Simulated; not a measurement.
## Ligand exchange: CuH + CHCl2I → CuI + CH2Cl2

Species: CuH, singlet; CHCl2I `ClC(Cl)I`, singlet; CuI, singlet; CH2Cl2 (dichloromethane) `ClCCl`, singlet. The partners trade H for I: Cu–H and C–I bonds give way to Cu–I and C–H.

Shapes, held fixed at every level: PBE0-D4/def2-TZVP. Programs: an electronic-structure code. The zero-point and thermal change to 298 K, harmonic and unscaled (PBE0-D4/def2-TZVP), is +16.0 kJ/mol.

```tsv
level	kind	ΔH(298 K) (kJ/mol)	core time (sum over the molecules)
HF/def2-TZVPP	Hartree–Fock	-309.2	–
SPW92/def2-TZVPP	LDA	-190.9	6.9 s
PBE-D4/def2-TZVPP	GGA	-196.8	13 s
r2SCAN-D4/def2-TZVPP	meta-GGA	-217.4	27 s
BHLYP-D4/def2-TZVPP	global hybrid	-252.4	16 s
wB97M-V/def2-TZVPP	range-separated hybrid	-229.0	54 s
wB97X-V/def2-TZVPP	range-separated hybrid	-234.9	36 s
```

wB97X-V/def2-TZVPP gives ΔH(298 K) = -234.9 kJ/mol; the levels span -309.2 to -190.9. The median of the levels is -229.0. No measured value is set beside it here. For atoms past krypton def2 sets carry core potentials with scalar relativity. Core time is wall time times threads, on shared x86 and Arm servers, and rough.

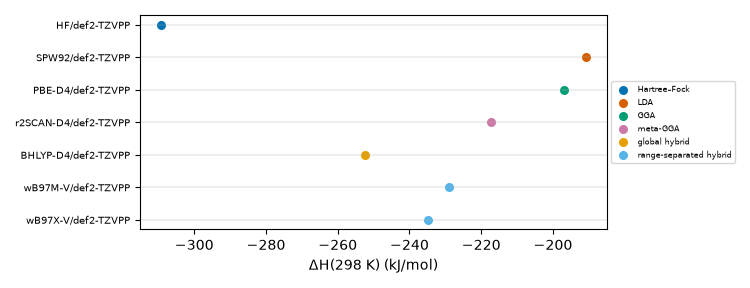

The values of the table, level by level.

Cost: 32 timed runs behind this (inputs of 2 to 5 atoms) needed 0.36 to 50 s of wall time each (median 2.5 s), on 2 to 4 threads of AMD EPYC 7R13 or Arm Neoverse N1 (where recorded). Some hosts were shared with other jobs. The program was a development build.
